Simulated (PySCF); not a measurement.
# Single-point calculation, with input and output: SnS (charge +1)

- system: SnS, charge +1, multiplicity 2
- method: RPA (PBE)/STO-3G, UKS (PySCF 2.14.0)

The geometry is that of the parent species in another charge or spin state.

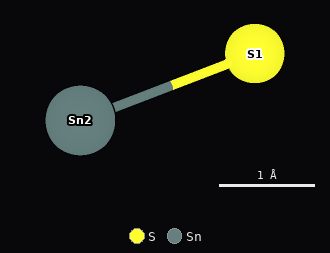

Fig. 1: The input geometry (ball-and-stick view, seen at a tilt; atoms are numbered from 1 in the order of the input). Sticks mark near contacts.

## Input (job.py)
```python
from pyscf import gto, dft
from pyscf.gw.urpa import URPA

mol = gto.Mole()
mol.atom = 'S 0.000000 0.000000 0.000000; Sn 0.000000 0.000000 2.209026'
mol.spin = 1
mol.max_memory = 1860
mol.basis = 'sto-3g'
mol.charge = 1
mol.verbose = 3
mol.build()

mf = dft.UKS(mol)
mf.xc = 'pbe'
mf.grids.level = 5
mf.conv_tol = 1e-10
mf.kernel()
if not mf.converged:
    mf = mf.newton().run(mf.mo_coeff, mf.mo_occ)

rpa = URPA(mf, frozen=23)
rpa.kernel()
e_exx = mf.to_hf().energy_tot(mf.make_rdm1())
e_final = e_exx + rpa.e_corr
print('E(%s) = %.9f' % ('PBE', e_final))
```

Launch command:
```bash
OMP_NUM_THREADS=1 python job.py
```

## Log
```
WARN: HOMO -0.504035483200237 >= LUMO -0.504035483200215

WARN: HOMO -0.337494499289704 >= LUMO -0.337376639728118

converged SCF energy = -6358.08213481382  <S^2> = 0.7572571  2S+1 = 2.007244

WARN: Even tempered Gaussians are generated as DF auxbasis for  Sn

E(URPA) = -6356.20374902215  E_corr = -0.167558198830918  E_hf = -6356.03619082332
E(PBE) = -6356.408734791
```

## Key numbers

```csv
quantity,value
outcome,converged
total energy,−6356.408735 hartree
SCF energy,−6358.082135 hartree
correlation energy,−0.167558 hartree
basis functions,36
⟨S²⟩,0.757
hardware,"1 thread of Arm Neoverse V1, 24 GiB of memory available, shared host"
wall time,18 s
peak memory,0.23 GiB
```

## Remarks

The record of the run, not the program, notes: dipole of an ion depends on the origin; no relativistic term for heavy atoms.
